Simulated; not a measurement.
# Two runs on C$_{2}$H$_{6}$Cl$_{2}$HfSe$_{2}$

System: C$_{2}$H$_{6}$Cl$_{2}$HfSe$_{2}$, SMILES C[Se][Hf]([Cl])([Cl])[Se]C.
Method of run A: RKS SPW92 (LDA)/def2-TZVPP.

The geometry comes from this level: PBE0-D4/def2-TZVP. Text and figures count atoms from 1; the logs count them from 0 in places.

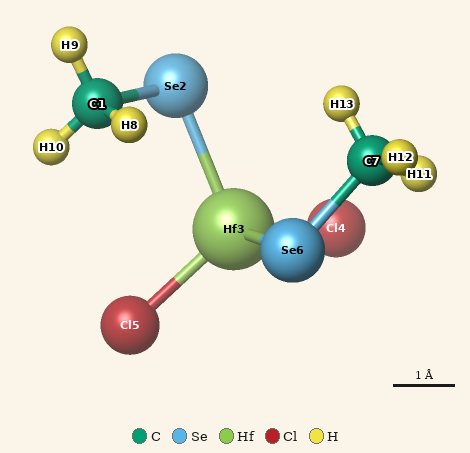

The input geometry (ball-and-stick view, seen at a tilt; atoms are numbered from 1 in the order of the input). Sticks mark near contacts. Bond lengths as drawn: Cl–Hf 2.33 Å, C–H 1.09 Å, C–Se 1.97 Å and Hf–Se 2.54 Å.

Input file, run A:
```yaml
crystal:
  periodic: [false, false, false]
  atoms:
    - {symbol: C, position_ang: [1.811024, -0.710207, 1.529066]}
    - {symbol: Se, position_ang: [1.737252, -0.930232, -0.429107]}
    - {symbol: Hf, position_ang: [0.535476, 1.251942, -0.933455]}
    - {symbol: Cl, position_ang: [0.182394, 1.265857, -3.237169]}
    - {symbol: Cl, position_ang: [1.663781, 3.060028, 0.010162]}
    - {symbol: Se, position_ang: [-1.668953, 1.080619, 0.319809]}
    - {symbol: C, position_ang: [-2.339161, -0.525203, -0.608093]}
    - {symbol: H, position_ang: [0.806370, -0.582640, 1.926623]}
    - {symbol: H, position_ang: [2.255207, -1.623766, 1.919201]}
    - {symbol: H, position_ang: [2.437453, 0.141014, 1.785599]}
    - {symbol: H, position_ang: [-2.540078, -0.294695, -1.651600]}
    - {symbol: H, position_ang: [-3.265170, -0.799433, -0.106822]}
    - {symbol: H, position_ang: [-1.615594, -1.333283, -0.524205]}
basis:
  gaussian: {orbitals: def2-TZVPP}
hamiltonian: {xc: lda}
output: {orbitals: {seedname: orbitals}}
```

Launched with:
```bash
dft run in.yaml --threads 4 --pin off --events-out ev --progress --plain --max-ram 66560MiB --backend cuda --devices 0, --max-vram 37GiB
```

Hardware: 4 CPU threads, shared host.

Output (run A):
```
Functional definition: SPW92
  exchange = slater_x
  correlation = pw_c
2434 factors; their error is unknown
mean field evaluation 1: about -158924.6325 eV, gradient 8.7e1 eV
mean field evaluation 2: about -158882.7646 eV, gradient 1.4e2 eV
mean field evaluation 4: about -158937.5628 eV, gradient 3.9e1 eV
mean field evaluation 8: about -158941.5624 eV, gradient 3.9e-1 eV
mean field evaluation 16: about -158941.4734 eV, gradient 4.1e-4 eV
mean field -158941.47337381 eV, -5840.9914120876 hartree, gradient 3.9e-5 eV, S^2 0.000000; 0 other end points of the search recorded, 0 dependent functions left out
reference -158941.47342160 eV, -5840.9914138436 hartree; 66, 66 occupied and 316, 316 virtual orbitals, 2434 factors
Total energy: -158941.47342160 eV, -5840.9914138436 hartree
```

For run B the input was changed thus:
```diff
-hamiltonian: {xc: lda}
+hamiltonian: {xc: {name: CAM-B3LYP}, dispersion: d4}
```

How does run B compare with run A?

The total energies belong to different models, so their difference says nothing on which is more stable or more accurate. The HOMO goes from −5.99 to −8.11 eV. The LUMO goes from −3.28 to −1.14 eV.

Output (run B):
```
Functional definition: CAM-B3LYP
  parameter alpha = 0.19
  parameter beta = 0.46
  parameter omega = 0.33/bohr
  parameter ac = 0.81
  exchange = (1 - alpha - beta)*b88_x + beta*b88_x_sr(omega) + alpha*exact_x + beta*exact_x_lr(omega)
  correlation = (1 - ac)*vwn5_c + ac*lyp_c
2516 factors; their error is unknown
531 factors; integrals over basis functions are off by at most 8.8e-6 eV
mean field evaluation 1: about -159229.4332 eV, gradient 5.4e1 eV
mean field evaluation 2: about -159225.0886 eV, gradient 6.8e1 eV
mean field evaluation 4: about -159236.2332 eV, gradient 4.4e0 eV
mean field evaluation 8: about -159236.2823 eV, gradient 4.5e-2 eV
mean field evaluation 16: about -159236.9325 eV, gradient 1.9e-4 eV
mean field -159236.93246417 eV, -5851.8493333888 hartree, gradient 5.9e-5 eV, S^2 0.000000; 0 other end points of the search recorded, 0 dependent functions left out
reference -159236.93263156 eV, -5851.8493395402 hartree; 66, 66 occupied and 316, 316 virtual orbitals, 2516 factors
Total energy: -159237.37720524 eV, -5851.8656773215 hartree
```

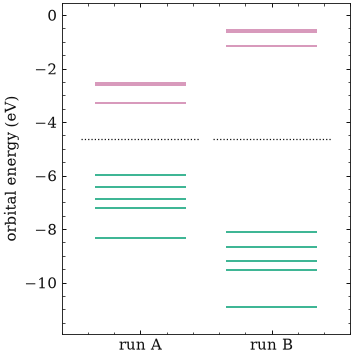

The five highest filled and three lowest empty orbital energies of the two runs; the dotted lines part filled from empty levels. The HOMO–LUMO gap is 2.72 eV in run A and 6.97 eV in run B.

The two runs side by side:

```tsv
quantity	run A	run B
outcome	converged	converged
total energy (hartree)	−5840.991414	−5851.865677
HOMO (eV)	−5.99	−8.11
LUMO (eV)	−3.28	−1.14
basis functions	382	382
wall time (shared host)	8 s	4.8 s
```

Hardware used for the timed runs behind this: one NVIDIA H100 GPU, with 4 threads of AMD EPYC 7R13. The machines and some GPUs were shared, and the program was a development build.
